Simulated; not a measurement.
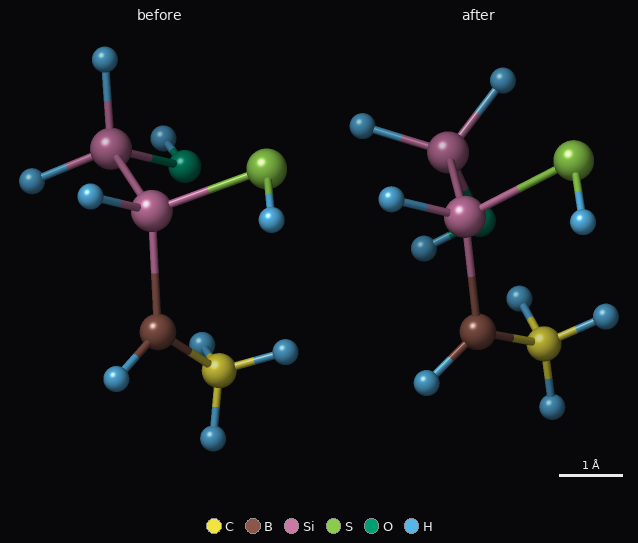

The structure of CH9BOSSi2 before (left) and after (right) a relaxation, at one scale.

A ball-and-stick model, seen from a free direction.

The run prepares the start of a later molecular dynamics calculation, from a guessed geometry.

These are results of RKS PBE-D4/STO-3G, not measurements. Set-up: no spin polarisation; force threshold 0.02 eV/Å; at most 40 steps.

Question: What changed between the two?

Answer: The atom that moves furthest after the best rigid fit is an H atom (2.06 Å). Largest moves by element: H 2.06 Å, O 0.95 Å, S 0.52 Å, C 0.48 Å, Si 0.30 Å, B 0.11 Å. Near-neighbour distances that change, for instance: S–Si 2.061 → 2.150 Å, Si–Si 2.214 → 2.291 Å, H–O 0.961 → 1.034 Å, O–Si 1.737 → 1.774 Å. Among the angles between lasting bonds that change: B–Si–Si 109.6° → 99.2°, B–Si–H 107.2° → 116.3°, C–B–Si 121.6° → 114.5°. Among other motions, groups turn about O–Si by about 85°, Si–Si by about 50°. After 25 accepted moves (27 points after the start) the energy has fallen by 15.4 kcal/mol. Largest force component: 3.8 eV/Å at the start, 0.012 eV/Å at the end. The line search rejected the trial steps at points 3, 12 of the run, counted from 0. Cost: 78 s on 1 thread of Intel(R) Xeon(R) Platinum 8488C (Sapphire Rapids), with other jobs on the host, peak memory 0.19 GiB.

Limits of the set-up: STO-3G is a minimal basis, so the numbers are rough.
